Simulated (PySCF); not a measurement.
**NMR shielding calculation, with input and output: C₂H₇NSi**

- system: C₂H₇NSi
- method: GIAO PBE0/pcSseg-2 NMR shielding, non-relativistic, gas phase (PySCF 2.14.0)

The geometry comes from this level: GFN2-xTB, coordinate held. Figures and captions count atoms from 1; the log counts them from 0 in places.

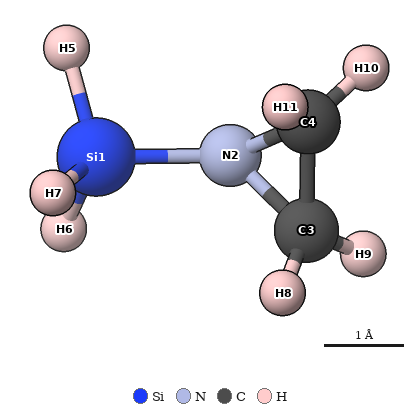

The structure as given in the input (ball-and-stick view, seen at a tilt; atoms are numbered from 1 in the order of the input). Bond lengths as drawn: C–C 1.48 Å, C–H 1.08 Å, C–N 1.43 Å, H–Si 1.46 to 1.47 Å and N–Si 1.72 Å.

Summary:

| quantity | value |
| --- | --- |
| outcome | converged |
| total energy | −424.411534 hartree |
| HOMO | −6.90 eV |
| LUMO | 0.31 eV |
| dipole moment | 1.11 D |
| isotropic shielding, Si | 386.5 ppm |
| isotropic shielding, N | 264.6 ppm |
| isotropic shielding, C | 162.7 ppm |
| isotropic shielding, H | 26.8 to 30.1 ppm |
| hardware | 1 CPU thread, shared host |
| wall time | 21 s |
| peak memory | 0.91 GiB |

Input:
```
{"job": {"kind": "nmr", "xc": "PBE0", "basis": "pcSseg-2", "every": 1, "pop": false}, "charge": 0, "multiplicity": 1}
Si     1.522498     0.507027     0.292486
N      0.158787    -0.253262    -0.422725
C     -1.167880     0.235220    -0.643277
C     -0.926981    -0.968312     0.175012
H      2.413736    -0.605822     0.607831
H      2.010696     1.402438    -0.752971
H      1.265943     1.285704     1.515629
H     -1.479569     1.150975    -0.153006
H     -1.550727     0.120132    -1.650528
H     -1.137496    -1.943589    -0.248095
H     -1.064924    -0.910468     1.249376
```

The first line tells a small driver script what to run in PySCF; the rest is the geometry in Å.

Run as:
```bash
OMP_NUM_THREADS=1 python <driver script> task.json out
```

Output:
```
coarse grid: 9200 points
cycle   1  E = -424.3797393539  dE =  4.105e-01  |g| = 3.254e-01  |ddm| = 2.266e+00
cycle   2  E = -424.3585849788  dE =  2.115e-02  |g| = 4.513e-01  |ddm| = 6.612e-01
cycle   3  E = -424.4037943163  dE = -4.521e-02  |g| = 6.018e-02  |ddm| = 3.939e-01
cycle   4  E = -424.4043827928  dE = -5.885e-04  |g| = 1.868e-02  |ddm| = 3.547e-02
cycle   5  E = -424.4044524567  dE = -6.966e-05  |g| = 6.885e-03  |ddm| = 1.587e-02
cycle   6  E = -424.4044627803  dE = -1.032e-05  |g| = 5.098e-04  |ddm| = 4.594e-03
cycle   7  E = -424.4044628382  dE = -5.793e-08  |g| = 1.367e-04  |ddm| = 6.183e-04
final grid: 82944 points
cycle   8  E = -424.4115235696  dE = -6.179e-05  |g| = 6.543e-03  |ddm| = 3.443e-02
cycle   9  E = -424.4115158427  dE =  7.727e-06  |g| = 8.754e-03  |ddm| = 1.105e-02
cycle  10  E = -424.4115336473  dE = -1.780e-05  |g| = 9.091e-04  |ddm| = 6.570e-03
cycle  11  E = -424.4115337873  dE = -1.400e-07  |g| = 3.518e-04  |ddm| = 6.728e-04
cycle  12  E = -424.4115338126  dE = -2.531e-08  |g| = 4.575e-05  |ddm| = 2.177e-04
cycle  13  E = -424.4115338130  dE = -3.822e-10  |g| = 8.557e-06  |ddm| = 4.799e-05
```

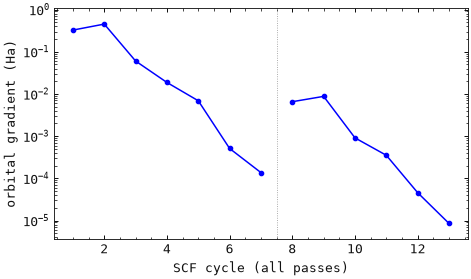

Convergence of the self-consistent field: orbital gradient against the SCF cycle. The dotted line marks the change from a coarse to the final integration grid. The first 7 cycles use a coarse grid, the final grid takes over at cycle 8, and the field converges after 13 cycles in all.

```
converged SCF energy = -424.4115338130

GIAO shielding tensors (ppm)
atom      isotropic    diamagn.    paramagn.     s11        s22        s33       span
  0 Si     386.548     878.789    -492.242    337.786    355.083    466.774    128.987
  1 N      264.560     324.668     -60.107    174.645    302.490    316.546    141.902
  2 C      162.711     247.562     -84.851    118.753    167.936    201.445     82.691
  3 C      162.691     247.566     -84.875    118.776    167.873    201.423     82.646
  4 H       26.821      29.696      -2.874     23.417     24.986     32.061      8.644
  5 H       26.820      29.689      -2.869     23.421     24.987     32.053      8.632
  6 H       27.262      29.876      -2.613     24.131     24.817     32.839      8.708
  7 H       30.086      30.951      -0.865     24.473     27.480     38.306     13.833
  8 H       29.817      29.778       0.039     23.690     26.248     39.515     15.825
  9 H       29.813      29.777       0.036     23.687     26.242     39.510     15.823
 10 H       30.079      30.943      -0.864     24.458     27.477     38.302     13.844
```

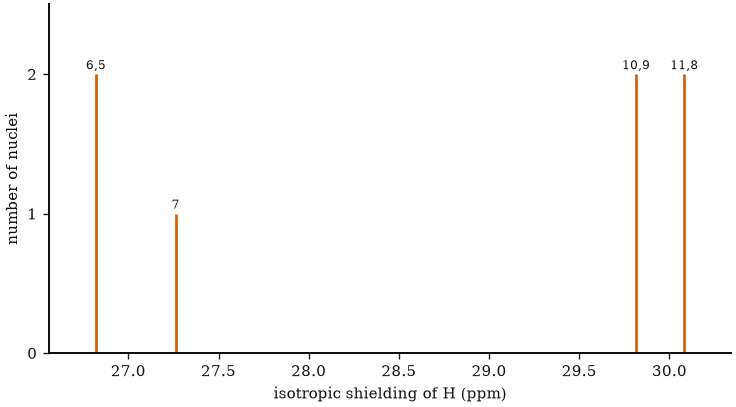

Isotropic shieldings of the hydrogen nuclei in this fixed geometry, labelled by atom number; shielding grows to the right, so chemical shift grows to the left. The least shielded is H6 (26.8 ppm), the most shielded H8 (30.1 ppm).

Hardware used: one thread of Arm Neoverse V2. The machine was shared with other jobs.
